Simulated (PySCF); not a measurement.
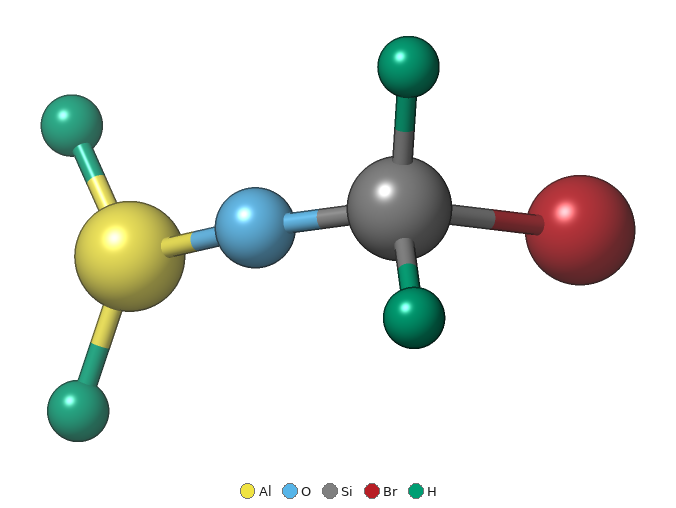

The computed structure is the end point of a PBE0-D3(BJ)/def2-SVP optimisation. No frequency run is at hand to confirm it as a minimum. Level of theory: PBE0-D3(BJ)/def2-SVP, gas phase (PySCF 2.14.0).

Give the rotational constants at this level.

6.179, 1.073, 0.938 GHz.

Run time: the PBE0-D3(BJ)/def2-SVP geometry optimisation behind this (8 atoms in its input) needed 29 s on one thread (processor not recorded).
